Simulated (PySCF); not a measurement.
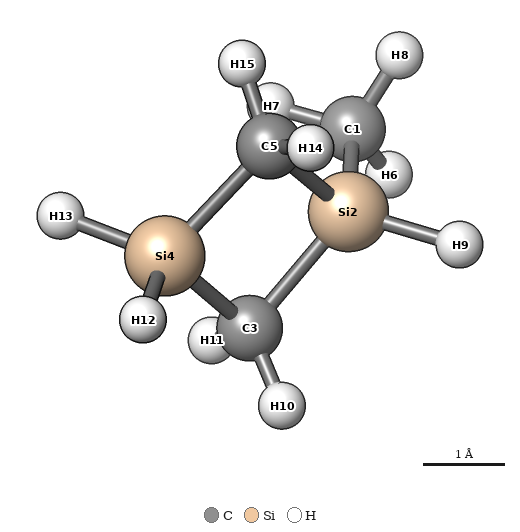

*The structure as given in the input (ball-and-stick view, seen at a tilt; atoms are numbered from 1 in the order of the input).*

# Excited-state calculation, with input and output: C3H10Si2

- system: C3H10Si2, SMILES C[SiH]1C[SiH2]C1
- method: TDDFT BHandHLYP/def2-SVPD, vertical, gas phase, core orbitals frozen in the response (PySCF 2.14.0)

The geometry comes from this level: PBE0-D3(BJ)/def2-SVP.

Input file
```
{"job": {"kind": "uv", "xc": "BHandHLYP", "basis": "def2-SVPD", "ip": true}, "charge": 0, "multiplicity": 1}
C      1.962305    -0.209560    -0.881519
Si     0.689877    -0.318592     0.492801
C     -0.898786    -1.240008    -0.028454
Si    -1.819959     0.421491     0.098537
C     -0.273069     1.305582     0.769718
H      2.390192    -1.200122    -1.099538
H      1.496722     0.170976    -1.804444
H      2.786811     0.467987    -0.610129
H      1.317612    -0.861739     1.740510
H     -1.243792    -2.002123     0.687328
H     -0.872205    -1.697407    -1.029399
H     -2.987414     0.416292     1.035477
H     -2.274029     0.947638    -1.227264
H     -0.356821     1.604217     1.826477
H      0.075435     2.176830     0.194503
```

The first line tells a small driver script what to run in PySCF; the rest is the geometry in Å.

Hardware: 1 CPU thread, shared host.

Command:
```bash
OMP_NUM_THREADS=1 python <driver script> task.json out
```

Log
```
coarse grid: 12712 points
cycle   1  E = -698.8838545098  dE =  2.415e-01  |g| = 4.015e-01  |ddm| = 4.454e+00
cycle   2  E = -698.9016286202  dE = -1.777e-02  |g| = 3.144e-01  |ddm| = 9.167e-01
cycle   3  E = -698.9284754850  dE = -2.685e-02  |g| = 3.941e-02  |ddm| = 3.984e-01
cycle   4  E = -698.9289167668  dE = -4.413e-04  |g| = 1.454e-02  |ddm| = 8.968e-02
cycle   5  E = -698.9289778024  dE = -6.104e-05  |g| = 1.830e-03  |ddm| = 2.220e-02
cycle   6  E = -698.9289786927  dE = -8.903e-07  |g| = 6.239e-04  |ddm| = 3.275e-03
final grid: 111200 points
cycle   7  E = -698.9923194252  dE = -1.106e-05  |g| = 2.373e-03  |ddm| = 4.345e-02
cycle   8  E = -698.9923198001  dE = -3.750e-07  |g| = 2.129e-03  |ddm| = 6.667e-03
cycle   9  E = -698.9923210353  dE = -1.235e-06  |g| = 8.608e-05  |ddm| = 2.449e-03
cycle  10  E = -698.9923210376  dE = -2.310e-09  |g| = 6.174e-05  |ddm| = 2.948e-04
cycle  11  E = -698.9923210387  dE = -1.070e-09  |g| = 8.353e-06  |ddm| = 8.481e-05
cycle  12  E = -698.9923210387  dE = -2.638e-11  |g| = 2.937e-06  |ddm| = 2.105e-05
```

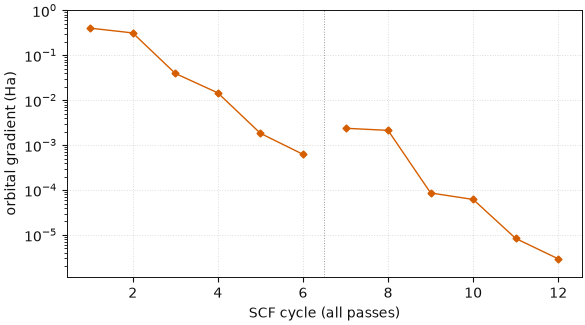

*Convergence of the self-consistent field: orbital gradient against the SCF cycle. The dotted line marks the change from a coarse to the final integration grid.*

The first 6 cycles use a coarse grid, the final grid takes over at cycle 7, and the field converges after 12 cycles in all.

```
converged SCF energy = -698.9923210387

Static polarisability (au): isotropic 85.463, principal 77.427 79.471 99.491

Singlet excitations
state   eV       nm        f      main configurations
  1   6.8417    181.2   0.00110   H->L+1 0.90
  2   7.1163    174.2   0.00184   H->L 0.44, H->L+3 0.28, H->L+2 0.19
  3   7.3148    169.5   0.00110   H->L 0.40, H->L+2 0.40, H->L+4 0.08
  4   7.7144    160.7   0.00069   H-1->L+3 0.39, H-1->L+2 0.27, H-1->L 0.23
  5   7.9232    156.5   0.08474   H->L+3 0.48, H->L+2 0.35
  6   8.0377    154.3   0.00455   H-1->L 0.52, H-1->L+2 0.22
  7   8.0430    154.2   0.19618   H-1->L+1 0.63, H->L+4 0.19
  8   8.2606    150.1   0.00340   H-2->L 0.32, H-2->L+3 0.29, H-2->L+2 0.16
  9   8.2672    150.0   0.08469   H->L+4 0.60, H-1->L+1 0.19
 10   8.3156    149.1   0.00324   H-2->L+1 0.94

Triplet excitations (Tamm-Dancoff, eV): 6.5944 6.7763 7.0458 7.2379
Vertical ionisation energy (delta-SCF) = 9.4694 eV
```

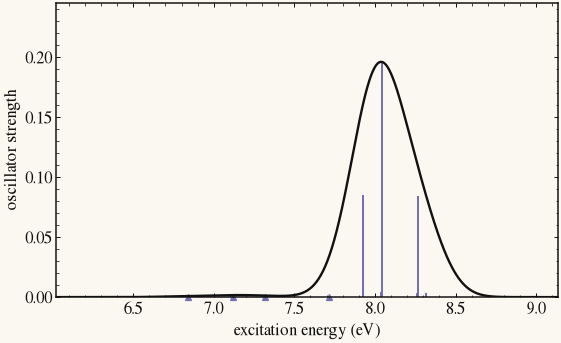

*Computed excitations as sticks (degenerate states added up, dark ones marked on the axis), with a Gaussian envelope of 0.35 eV full width at half maximum, scaled to the tallest.*

Of the 10 states the lowest lies at 6.84 eV (f = 0.001); the strongest line is at 8.04 eV, or 154 nm (f = 0.196).

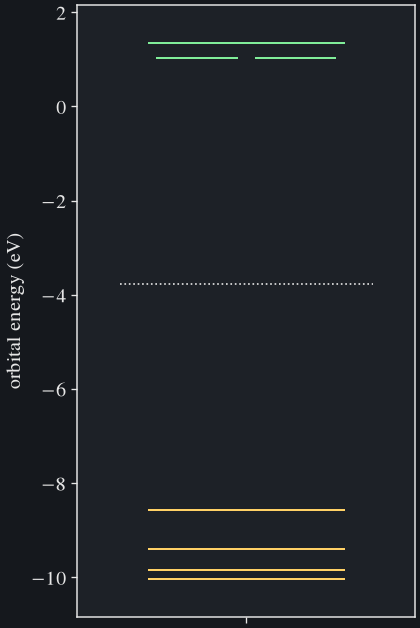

*Orbital energies near the frontier; the dotted line parts filled from empty levels, and levels within 0.02 eV of each other stand side by side.*

Highest filled −8.56 eV, lowest empty 1.02 eV, 9.58 eV apart.

Results in brief

| quantity | value |
| --- | --- |
| outcome | converged |
| total energy | −698.992321 hartree |
| HOMO | −8.56 eV |
| LUMO | 1.02 eV |
| dipole moment | 0.67 D |
| mean polarisability | 85.46 a.u. |
| vertical ionisation energy | 9.47 eV |
| lowest singlet excitation | 6.84 eV |
| wall time | 2.3 min |
| peak memory | 0.82 GiB |

Hardware: one thread of Arm Neoverse N1. The machine was shared with other jobs.
